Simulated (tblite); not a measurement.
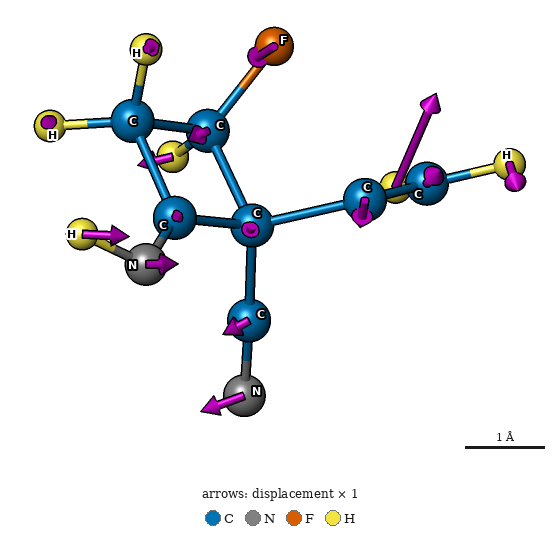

This is a relaxation of C7H6FN2 (multiplicity 2). The starting structure is drawn; purple arrows show the displacements, at their true length. The two geometries are superimposed by the best rigid fit.

A ball-and-stick model, seen at a tilt.

Level of theory: GFN2-xTB geometry optimisation, gas phase (tblite 0.8.0). 

> Atoms of which element are displaced furthest, and by how much?

Hydrogen: up to 1.61 Å, against 0.77 Å for fluorine.

> Describe the change and its energy.

An H atom moves most after the best rigid fit: 1.61 Å. By element the largest moves are H 1.61 Å, F 0.77 Å, N 0.61 Å, C 0.58 Å. Near-neighbour distances that change, for instance: C–C 1.518 → 1.591 Å, C–C 1.522 → 1.448 Å, C–C 1.348 → 1.291 Å, C–C 1.481 → 1.531 Å. Among the angles between lasting bonds that change: C–C–C 112.6° → 143.4°, C–C–N 141.5° → 128.2°, F–C–H 118.9° → 107.3°. Among other motions, torsion angles change about C–C by about 65°. The energy falls by 108.8 kJ/mol in 155 geometry steps. Cost: 0.71 s on 1 thread of AMD EPYC 9R45 96-Core Processor, with other jobs on the host.
